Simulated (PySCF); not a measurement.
# C₇H₁₂: a tour of settings

Aim: see how C₇H₁₂ (`C=C=C(C)C(C)C`) answers to the choice of functional, basis, grid and SCF options, and what happens with inputs that are wrong on purpose.

Programs: PySCF 2.14.0, with density-fitted response routines of our own. Each step states its level of theory. These are calculated values for one molecule, in the gas phase or a continuum, unless marked as measured. Atoms are numbered from 0 throughout.

1 further run of the same task is left out (for a known fault of the program).

### 1 The starting structure

19 atoms, charge 0, multiplicity 1; geometry from: GFN2-xTB.

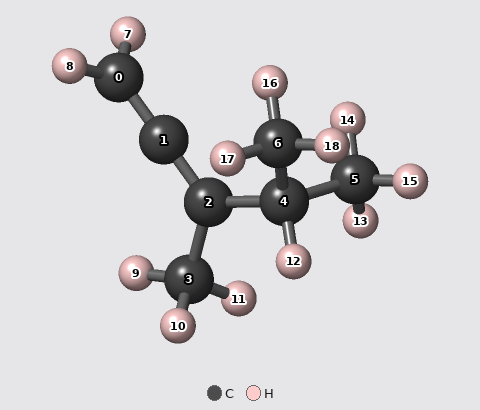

As it starts; carbon dark grey, hydrogen pink, atoms numbered.

### 2 Spin-spin couplings: HCTH407/IGLO-II in tetrahydrofuran

The job: settings as JSON, then the geometry in Å.

```
{"job": {"kind": "j", "xc": "HCTH407", "basis": "IGLO-II", "solvent": "tetrahydrofuran"}, "charge": 0, "multiplicity": 1}
C     -1.737600     2.105604     0.041269
C     -1.215153     0.920269     0.031066
C     -0.694547    -0.270317     0.028656
C     -1.533742    -1.495255    -0.215904
C      0.788067    -0.505101     0.243351
C      1.509577    -0.519404    -1.107077
C      1.400334     0.550934     1.159974
H     -1.811330     2.704519    -0.854191
H     -2.126249     2.550641     0.944977
H     -2.564237    -1.223155    -0.429660
H     -1.516436    -2.140111     0.663194
H     -1.137639    -2.062400    -1.057749
H      0.906690    -1.489493     0.710805
H      1.087297    -1.275203    -1.765586
H      1.413634     0.450533    -1.590279
H      2.567105    -0.735916    -0.970778
H      1.312058     1.536949     0.709972
H      0.888711     0.567171     2.119652
H      2.453656     0.338984     1.330844
```

Method: HCTH407/IGLO-II indirect spin-spin coupling, non-relativistic, IEF-PCM tetrahydrofuran.

Started as:

```
OMP_NUM_THREADS=1 python probes_run.py task.json out
```

This one command runs all jobs of the session in turn.

The program printed:

```text
coarse grid: 15048 points
cycle   1  E = -273.8859190503  dE =  4.429e-01  |g| = 6.432e-01  |ddm| = 3.385e+00
cycle   2  E = -273.7793330559  dE =  1.066e-01  |g| = 8.901e-01  |ddm| = 1.333e+00
cycle   3  E = -274.0022455810  dE = -2.229e-01  |g| = 1.003e-01  |ddm| = 8.553e-01
cycle   4  E = -274.0031715486  dE = -9.260e-04  |g| = 8.206e-02  |ddm| = 1.363e-01
cycle   5  E = -274.0049167133  dE = -1.745e-03  |g| = 1.581e-02  |ddm| = 6.512e-02
cycle   6  E = -274.0049733670  dE = -5.665e-05  |g| = 5.001e-03  |ddm| = 1.564e-02
cycle   7  E = -274.0049791448  dE = -5.778e-06  |g| = 1.268e-03  |ddm| = 4.116e-03
final grid: 142920 points
cycle   8  E = -273.9876506789  dE = -2.440e-04  |g| = 6.206e-03  |ddm| = 6.430e-02
cycle   9  E = -273.9876247704  dE =  2.591e-05  |g| = 1.179e-02  |ddm| = 1.219e-02
cycle  10  E = -273.9876591441  dE = -3.437e-05  |g| = 1.838e-03  |ddm| = 8.773e-03
cycle  11  E = -273.9876599390  dE = -7.949e-07  |g| = 4.952e-04  |ddm| = 1.583e-03
cycle  12  E = -273.9876599940  dE = -5.499e-08  |g| = 1.239e-04  |ddm| = 3.783e-04
cycle  13  E = -273.9876599970  dE = -3.017e-09  |g| = 6.310e-05  |ddm| = 1.422e-04
cycle  14  E = -273.9876599980  dE = -1.030e-09  |g| = 1.506e-05  |ddm| = 5.454e-05
cycle  15  E = -273.9876599981  dE = -6.003e-11  |g| = 2.763e-06  |ddm| = 1.398e-05
converged SCF energy = -273.9876599981

Indirect spin-spin couplings (Hz)
  i      j    bonds     total        FC       PSO       DSO        SD
  0 C    1 C    1     99.549   106.387    -7.003     0.165         -
  0 C    2 C    2      7.090     7.675    -0.461    -0.124         -
  0 C    3 C    3      3.855     3.744     0.172    -0.061         -
  0 C    4 C    3      2.970     2.942     0.079    -0.051         -
  0 C    5 C    4     -1.435    -1.432     0.034    -0.038         -
  0 C    6 C    4     -0.221    -0.227     0.016    -0.010         -
  0 C    7 H    1    141.437   140.223     0.574     0.640         -
  0 C    8 H    1    141.331   140.122     0.569     0.641         -
  0 C   10 H    4     -1.929    -1.921     0.284    -0.292         -
  0 C   11 H    4     -1.720    -1.718     0.303    -0.305         -
  0 C   16 H    5      0.514     0.485    -0.148     0.177         -
  1 C    2 C    1    104.554   111.034    -6.737     0.257         -
  1 C    3 C    2      1.619     1.631     0.002    -0.014         -
  1 C    4 C    2      0.990     1.004    -0.028     0.015         -
  1 C    5 C    3      2.195     2.173     0.031    -0.009         -
  1 C    6 C    3      3.056     3.114    -0.103     0.045         -
  1 C    7 H    2     -6.665    -5.107    -1.082    -0.476         -
  1 C    8 H    2     -6.705    -5.145    -1.084    -0.476         -
  1 C    9 H    3      4.523     4.656    -0.301     0.168         -
  1 C   10 H    3      4.817     4.919     0.201    -0.303         -
  1 C   11 H    3      5.411     5.489     0.249    -0.328         -
  1 C   12 H    3      5.039     5.026     0.412    -0.400         -
  1 C   13 H    4     -0.180    -0.165     0.121    -0.135         -
  1 C   14 H    4     -0.210    -0.201    -0.202     0.192         -
  1 C   15 H    4      0.201     0.234     0.262    -0.294         -
  2 C    3 C    1     38.505    39.222    -0.954     0.237         -
  2 C    4 C    1     37.624    38.425    -1.100     0.299         -
  2 C    5 C    2     -2.568    -2.409    -0.208     0.049         -
  2 C    6 C    2     -0.929    -0.786    -0.180     0.036         -
  2 C    7 H    3      8.100     8.110     0.350    -0.360         -
  2 C    8 H    3      7.965     7.975     0.347    -0.357         -
  2 C    9 H    2     -5.534    -5.333    -0.133    -0.068         -
  2 C   10 H    2     -8.532    -8.565     0.045    -0.011         -
  2 C   11 H    2     -8.662    -8.688     0.032    -0.007         -
  2 C   12 H    2     -6.589    -6.484    -0.208     0.103         -
  2 C   13 H    3      1.931     1.916    -0.168     0.183         -
  2 C   14 H    3      2.309     2.289    -0.127     0.147         -
  2 C   15 H    3      8.065     8.090     0.330    -0.354         -
  2 C   16 H    3      2.730     2.893    -0.241     0.077         -
  2 C   17 H    3      2.083     2.091    -0.151     0.143         -
  2 C   18 H    3     10.126    10.183     0.306    -0.363         -
  3 C    4 C    2      2.862     2.987    -0.146     0.020         -
  3 C    5 C    3      0.461     0.447     0.024    -0.010         -
  3 C    6 C    3      1.983     1.982     0.059    -0.058         -
  3 C    7 H    4     -4.490    -4.481     0.211    -0.220         -
  3 C    8 H    4     -4.503    -4.493     0.208    -0.218         -
  3 C    9 H    1    104.875   103.435     0.747     0.693         -
  3 C   10 H    1    106.414   104.887     0.826     0.701         -
  3 C   11 H    1    105.447   103.920     0.812     0.715         -
  3 C   12 H    3      4.810     4.771    -0.137     0.176         -
  3 C   15 H    4     -0.261    -0.247     0.255    -0.270         -
  3 C   16 H    4     -0.267    -0.235     0.245    -0.277         -
  3 C   17 H    4     -0.195    -0.177     0.114    -0.132         -
  3 C   18 H    4      0.302     0.316     0.278    -0.292         -
  4 C    5 C    1     26.936    27.199    -0.486     0.223         -
  4 C    6 C    1     28.450    28.731    -0.505     0.224         -
  4 C    7 H    4     -3.657    -3.636     0.171    -0.192         -
  4 C    8 H    4     -3.697    -3.672     0.174    -0.198         -
  4 C    9 H    3      7.636     7.690     0.319    -0.373         -
  4 C   10 H    3      2.437     2.440    -0.065     0.063         -
  4 C   11 H    3      2.278     2.300    -0.123     0.101         -
  4 C   12 H    1    110.655   109.286     0.224     1.145         -
  4 C   13 H    2     -4.365    -4.353     0.048    -0.061         -
  4 C   14 H    2     -5.558    -5.591     0.070    -0.037         -
  4 C   15 H    2     -3.759    -3.770     0.080    -0.069         -
  4 C   16 H    2     -5.836    -5.901     0.098    -0.033         -
  4 C   17 H    2     -4.462    -4.443     0.036    -0.055         -
  4 C   18 H    2     -3.794    -3.796     0.072    -0.070         -
  5 C    6 C    2      0.488     0.677    -0.197     0.007         -
  5 C    7 H    5      3.411     3.426     0.058    -0.073         -
  5 C    8 H    5      3.358     3.383     0.200    -0.224         -
  5 C    9 H    4     -0.330    -0.314     0.237    -0.253         -
  5 C   10 H    4     -0.902    -0.889     0.181    -0.194         -
  5 C   11 H    4     -0.753    -0.757    -0.165     0.169         -
  5 C   12 H    2     -4.170    -4.138     0.066    -0.099         -
  5 C   13 H    1    102.382   100.820     0.838     0.724         -
  5 C   14 H    1    105.895   104.401     0.746     0.748         -
  5 C   15 H    1    103.004   101.447     0.853     0.704         -
  5 C   16 H    3      3.306     3.333    -0.066     0.038         -
  5 C   17 H    3      9.513     9.581     0.372    -0.440         -
  5 C   18 H    3      1.979     2.000    -0.035     0.014         -
  6 C    7 H    5      0.710     0.729     0.125    -0.144         -
  6 C    8 H    5      0.470     0.486     0.028    -0.045         -
  6 C    9 H    4      0.707     0.728     0.273    -0.293         -
  6 C   10 H    4     -0.292    -0.274     0.113    -0.131         -
  6 C   11 H    4     -0.497    -0.465     0.233    -0.266         -
  6 C   12 H    2     -3.460    -3.395     0.038    -0.102         -
  6 C   13 H    3      9.955    10.017     0.376    -0.439         -
  6 C   14 H    3      3.409     3.424    -0.046     0.031         -
  6 C   15 H    3      2.022     2.035    -0.031     0.018         -
  6 C   16 H    1    104.878   103.354     0.747     0.777         -
  6 C   17 H    1    103.146   101.570     0.839     0.737         -
  6 C   18 H    1    102.034   100.421     0.900     0.713         -
  7 H    8 H    2    -14.625   -14.738     3.601    -3.488         -
  7 H   10 H    5      4.501     4.642     1.092    -1.233         -
  7 H   11 H    5      4.649     4.764     0.673    -0.788         -
  7 H   12 H    5      1.167     1.304     1.171    -1.309         -
  7 H   13 H    6     -0.261    -0.175     0.340    -0.427         -
  7 H   14 H    6     -0.218    -0.206    -0.490     0.478         -
  7 H   15 H    6      0.518     0.601     0.662    -0.745         -
  7 H   17 H    6     -0.229    -0.115     0.715    -0.830         -
  8 H   10 H    5      5.029     5.143     0.607    -0.721         -
  8 H   11 H    5      4.110     4.249     1.103    -1.242         -
  8 H   12 H    5      1.472     1.597     0.912    -1.038         -
  8 H   13 H    6     -0.300    -0.182     0.882    -1.000         -
  8 H   14 H    6     -0.301    -0.209     0.538    -0.630         -
  8 H   15 H    6      0.362     0.460     0.870    -0.968         -
  9 H   10 H    2    -13.895   -13.845     2.494    -2.544         -
  9 H   11 H    2    -13.825   -13.777     2.468    -2.516         -
  9 H   18 H    5      0.165     0.249     1.218    -1.302         -
 10 H   11 H    2    -15.926   -15.911     2.406    -2.420         -
 10 H   12 H    4     -0.339    -0.447    -1.472     1.580         -
 10 H   15 H    5     -0.179    -0.101     0.877    -0.955         -
 11 H   12 H    4     -0.516    -0.504    -0.598     0.586         -
 11 H   13 H    5      0.211    -0.001    -2.176     2.388         -
 11 H   15 H    5     -0.204    -0.154     0.577    -0.627         -
 12 H   13 H    3      2.826     2.917     0.125    -0.216         -
 12 H   14 H    3      9.895    10.071     2.512    -2.688         -
 12 H   15 H    3      3.002     3.098     0.130    -0.225         -
 12 H   16 H    3     10.473    10.645     2.496    -2.668         -
 12 H   17 H    3      2.651     2.754     0.128    -0.231         -
 12 H   18 H    3      2.976     3.080     0.104    -0.207         -
 13 H   14 H    2    -13.558   -13.539     2.328    -2.348         -
 13 H   15 H    2    -13.816   -13.788     2.442    -2.471         -
 13 H   16 H    4     -0.354    -0.233     1.386    -1.507         -
 13 H   17 H    4      2.212     2.319     1.679    -1.785         -
 13 H   18 H    4     -0.152    -0.034     1.389    -1.506         -
 14 H   15 H    2    -13.129   -13.102     2.403    -2.430         -
 14 H   17 H    4     -0.345    -0.234     1.417    -1.528         -
 14 H   18 H    4     -0.355    -0.242     0.417    -0.531         -
 15 H   16 H    4     -0.356    -0.243     0.365    -0.478         -
 16 H   17 H    2    -13.579   -13.579     2.265    -2.265         -
 16 H   18 H    2    -13.245   -13.239     2.382    -2.388         -
 17 H   18 H    2    -13.442   -13.413     2.463    -2.491         -
```

Wall time 41 s (1 thread of Intel Xeon Platinum 8259CL at 2.50GHz, shared host); peak memory 0.83 GiB.

A choice of the couplings up to four bonds, sorted by the number of bonds, with means over like pairs; isotopes 13C, 1H:

```csv
pair,bonds,J (Hz),Fermi contact (Hz),dihedral (°)
C0–H7,1,141.4,140.2,–
C4–H12,1,110.7,109.3,–
C3–H9,1,105.6,104.1,–
C1–C2,1,104.6,111.0,–
C5–H13,1,103.6,102.0,–
C0–C1,1,99.5,106.4,–
C2–C3,1,38.5,39.2,–
C2–C4,1,37.6,38.4,–
C4–C5,1,27.7,28.0,–
H7–H8,2,-14.6,-14.7,–
H9–H10,2,-14.5,-14.5,–
H13–H14,2,-13.5,-13.4,–
C2–H9,2,-7.6,-7.5,–
C0–C2,2,7.1,7.7,–
C1–H7,2,-6.7,-5.1,–
C2–H12,2,-6.6,-6.5,–
C4–H13,2,-4.6,-4.6,–
C5–H12,2,-3.8,-3.8,–
C2–H7,3,8.0,8.0,–
H12–H13,3,5.3,5.4,–
C1–H12,3,5.0,5.0,151
C5–H16,3,5.0,5.1,–
C1–H9,3,4.9,5.0,–
C3–H12,3,4.8,4.8,-30
C2–H13,3,4.5,4.6,–
C4–H9,3,4.1,4.1,–
C0–C3,3,3.9,3.7,–
C3–H7,4,-4.5,-4.5,–
C4–H7,4,-3.7,-3.7,–
C0–H10,4,-1.2,-1.2,–
```

The spin-dipole term was not solved, so all couplings lack that part.

(Part 1 of 2 ends here.)
